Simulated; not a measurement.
MnCu2: geometry relaxation (part 1 of 3)

The run: geometry relaxation of MnCu2 (P-3m1, 6 atoms in the cell). Method and program: DFT PBE, scalar-relativistic, plane waves, PAW, spin-polarised.

The structure was made by a generator, so it may or may not be a known phase. Figures and captions count atoms from 1; the log counts them from 0 in places.

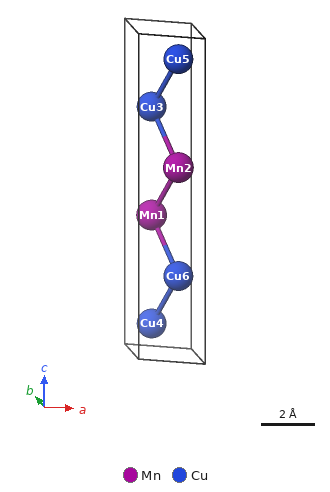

The structure as given in the input (ball-and-stick view of the cell of the calculation, seen slightly off an axis; atoms are numbered from 1 in the order of the input). An atom can appear more than once, as a periodic image. Near neighbours in the periodic cell (some may lie outside the picture): Mn has 3 Cu at 2.60 Å and 9 Mn at 2.60 to 2.65 Å; Cu has 9 Cu at 2.60 to 2.65 Å and 3 Mn at 2.60 Å; Cu has 12 Cu at 2.60 to 2.65 Å.

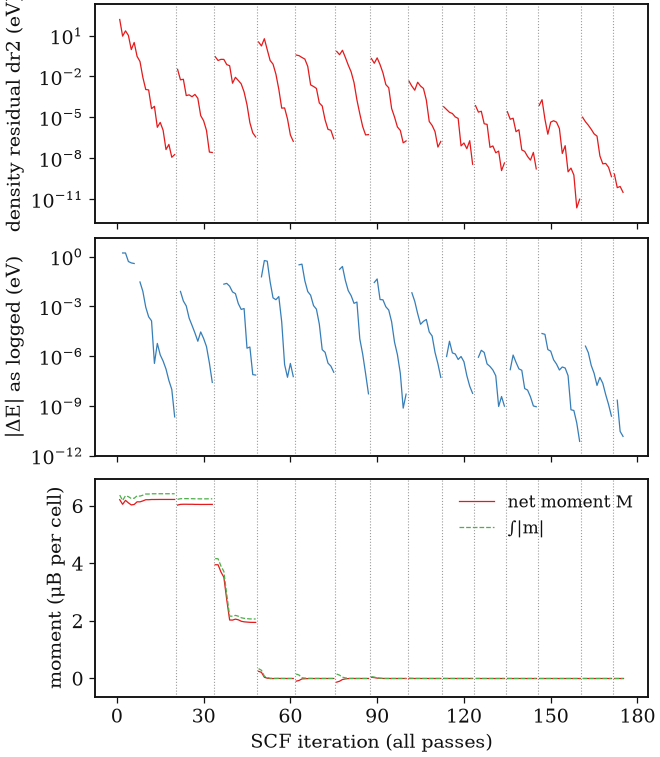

Convergence of the self-consistent field: density residual dr2, size of the energy change and magnetic moment against the SCF iteration. The dotted lines part the SCF passes of the relaxation: geometry steps, rejected trials and re-solves on a re-selected basis. The 14 passes take 4 to 20 iterations each, 175 in all. The net moment goes from 6.2 to 0.0 μB per cell, and ∫|m| falls to zero.

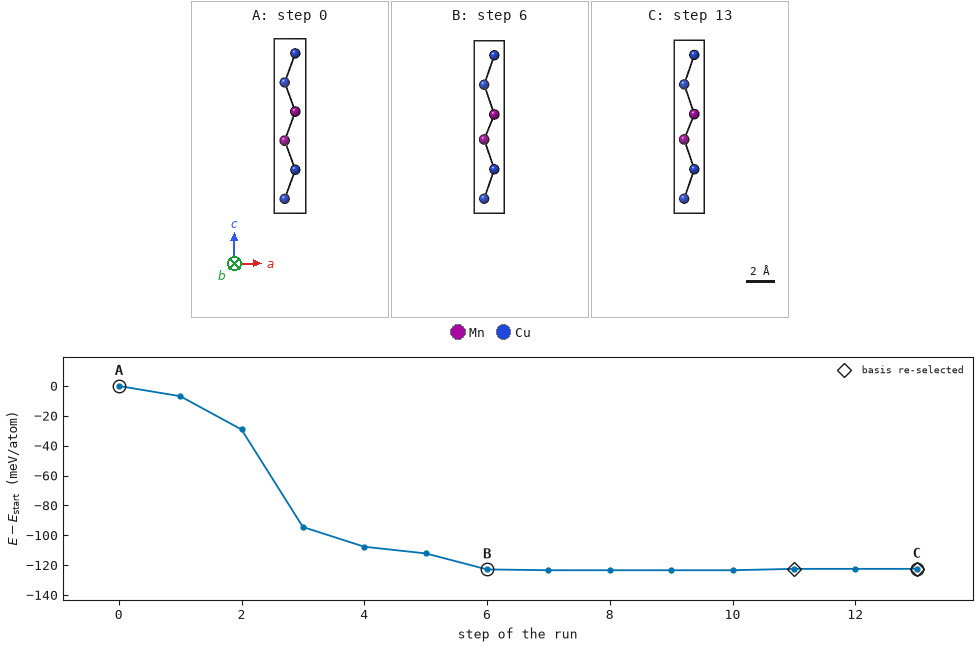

Frames of the relaxation (ball-and-stick view of the cell of the calculation, along the b axis) above the curves, on which the letters mark them (the first geometry is step 0 here and step 1 in the log).

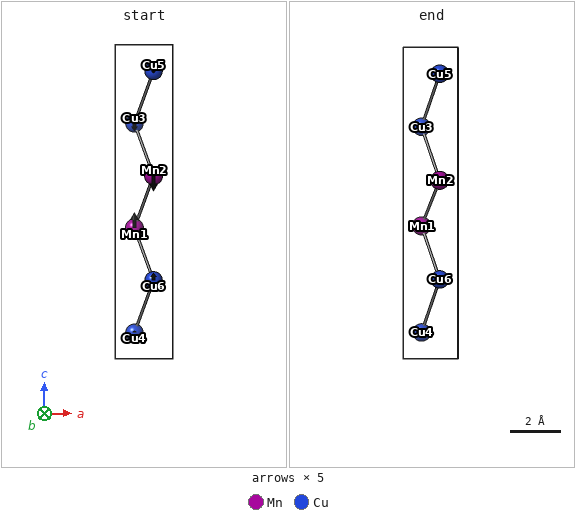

Before (left) and after (right) the relaxation, at one scale (ball-and-stick view of the cell of the calculation, along the b axis). The black arrows give the displacements (without the part carried along by the change of the cell), magnified 5 times. After 11 geometry steps the energy has fallen by 122 meV per atom. The largest force component goes from 0.2 to under 0.0001 eV/Å. The pressure goes from −3.09 to 0.00 GPa. 1 further SCF at an unchanged geometry re-selected the plane-wave basis for the new cell. The largest moves relative to the cell, 0.13 Å, are those of Mn1 and Mn2. Largest moves by element: Mn 0.13 Å, Cu 0.06 Å. Cell: a = b 2.655 → 2.530 Å (−4.7 %), c 12.604 → 12.502 Å (−0.8 %). Volume −10.0 %. Among the contacts that change: Mn1–Mn2 2.600 → 2.339 Å, Cu3–Cu3 2.655 → 2.530 Å, Mn1–Mn1 2.655 → 2.530 Å, Cu3–Cu5 2.600 → 2.581 Å. The space group stays P-3m1 (No. 164). The energy change given includes the shifts at the re-selections in mid-walk, which come without any move. A last SCF at the same geometry on a re-selected plane-wave basis shifts the energy by next to nothing (0.0 meV per atom). (Atoms are counted from 1 in the order of the input.)

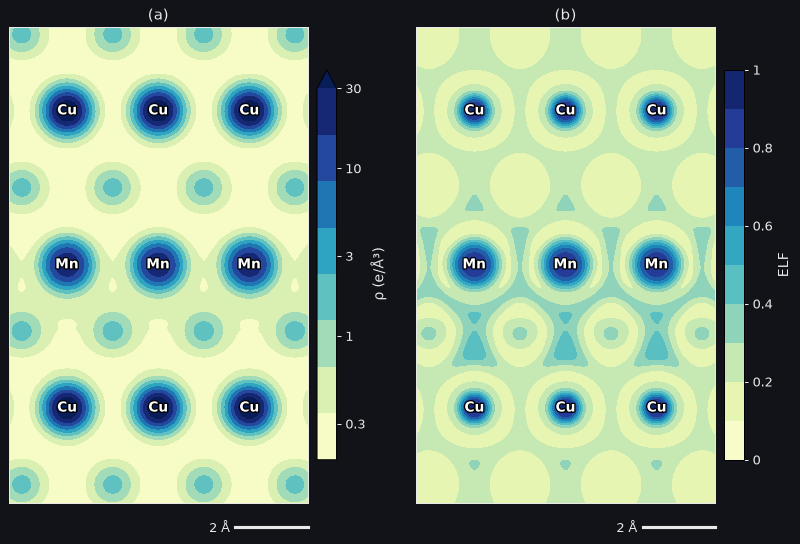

(a) valence pseudo-density; (b) electron localisation function on the (100) plane of the conventional cell. Atoms in the plane: Mn and Cu. Cu–Cu (2.53 Å): ρ at the midpoint is about 0.31 e/Å³; the ELF is about 0.20 at the midpoint; no localised pair between them. Mn–Mn (2.53 Å): ρ is about 0.35 e/Å³ halfway; the ELF is about 0.30 at the midpoint; no localised pair between them. Away from the nuclei the density in this plane falls to 0.18 e/Å³ at its lowest. The strong features right at Mn and Cu lie inside the PAW spheres (semicore, d or f shells) and say nothing about bonding. Core electrons are frozen (PAW), so the fields are smoothed inside the atomic spheres.

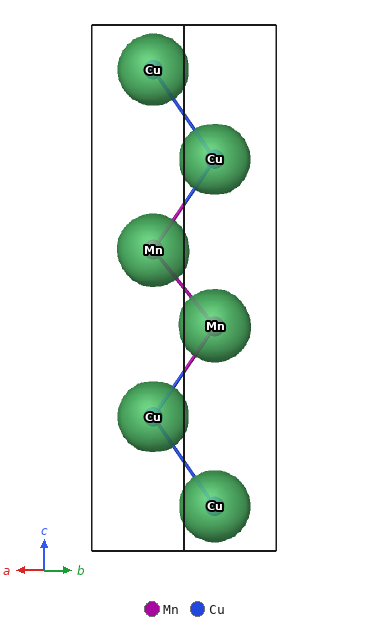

Isosurface of the valence electron density at 0.8 e/Å³ (green), seen along [110]. Sticks mark near contacts. The outline is the cell set on symmetry axes. At this value the density breaks into separate islands; it holds about 85 % of the electrons treated as valence (semicore included). It is pinched off along the Mn–Mn (2.34 Å), Cu–Cu (2.53 Å), Mn–Cu (2.60 Å) and Mn–Mn (2.53 Å) contacts. On the grid the lowest density along these lines, outside the cores, is 0.49 e/Å³ (Mn–Mn, 2.34 Å), 0.28 e/Å³ (Cu–Cu, 2.53 Å), 0.27 e/Å³ (Mn–Cu, 2.60 Å) and 0.35 e/Å³ (Mn–Mn, 2.53 Å).

The input that produced these results follows, with the program's output.

The input
```yaml
crystal:
  lattice:
    - [2.65484858, 0.0, 0.0]
    - [-1.32742429, 2.29916632, 0.0]
    - [0.0, 0.0, 12.60380941]
  atoms:
    - { symbol: Mn, position: [0.33333333, 0.66666667, 0.41666667], spin: 3.32 }
    - { symbol: Mn, position: [0.66666667, 0.33333333, 0.58333333], spin: 3.32 }
    - { symbol: Cu, position: [0.33333333, 0.66666667, 0.75] }
    - { symbol: Cu, position: [0.33333333, 0.66666667, 0.08333333] }
    - { symbol: Cu, position: [0.66666667, 0.33333333, 0.91666667] }
    - { symbol: Cu, position: [0.66666667, 0.33333333, 0.25] }
basis:
  ecutwfc: 420
kpoints:
  mp_grid: { grid: [18, 18, 4] }
hamiltonian:
  xc: pbe
scf:
  occupations: { method: gaussian, width: 0.1 }
output:
  forces: true
  stress: true
  eigenvalues: true
  populations: true
  write_density: true
  write_potential: true
  elf: true
  volumetric_format: npy
magnetization:
  spin_polarized: true
relax:
  adjacent_minimum: "off"
  f_tol: 0.01
  max_steps: 80
  cell: { stress_tol: 0.05 }
```

Launch command:
```bash
dft run input.yaml --threads 1 --pin off --max-ram 2560MiB --backend cpu --events-out ev --progress --plain --runs-dir out
```

What the program printed
```
Engine: dft, x86_64-unknown-linux-gnu
Pseudopotentials: kind: paw
Pseudopotential: Mn, paw, valence charge 15, recommended cutoff 420 eV (normal), Mn.paw
Pseudopotential: Cu, paw, valence charge 19, recommended cutoff 420 eV (normal), Cu.paw
Functional definition: PBE
  parameter kappa = 0.804
  parameter beta = 0.06672455060314922
  exchange = pbe_x(kappa = kappa, mu = beta*pi^2/3)
  correlation = pbe_c(beta = beta)
Crystal: 6 atoms, lattice volume = 76.933 Å³
Basis set: ecut = 420 eV, 1549 PW (Γ), exchange–correlation on 36×36×180 points (8 copies of the dense FFT grid, shifted against one another)
Bands: 68, of which v1, the nominal top of the filled ones, is band 53 counted from 1 (52 counted from 0)
Symmetry: 12 space group operations
Space group: P-3m1 (ITA 164), of the structure as read, at distance tolerance 4.3e-5 Å
Magnetic group: BNS 164.85 (UNI 1315), of the structure as read, at distance tolerance 4.3e-5 Å
k-points: 138 of 1296
Non-local potential: Mn, projectors of the file, l = 0: 3, l = 1: 2, l = 2: 3, l = 3: 1
Non-local potential: Cu, projectors of the file, l = 0: 3, l = 1: 2, l = 2: 3, l = 3: 1
PAW form: soft (Blöchl's): semilocal exchange-correlation on the pseudo side does not see the compensation charge
PAW one-centre angular grid: Mn, 590 points (default); XC on 64 Gauss nodes
PAW one-centre angular grid: Cu, 590 points (default); XC on 64 Gauss nodes
Initial density: superposition of atomic densities (chi_scale 0.1, normalization cell)
Starting moments: Σ|m| = 6.64 μB on 2 of 6 sites
Initial wavefunctions: pseudopotential atomic-orbital guess
Functional: x = pbe(κ = 0.804, μ = 0.2195149727645171), c = pbe(β = 0.06672455060314922)
```

Timing: the PBE cell relaxation behind this (6 atoms in its input) took 57 min of wall time on one thread of Intel Xeon at 2.5 GHz (Skylake/Cascade Lake), with a peak memory of 1.2 GiB. The host was shared, so the time is rough. The program was a development build.
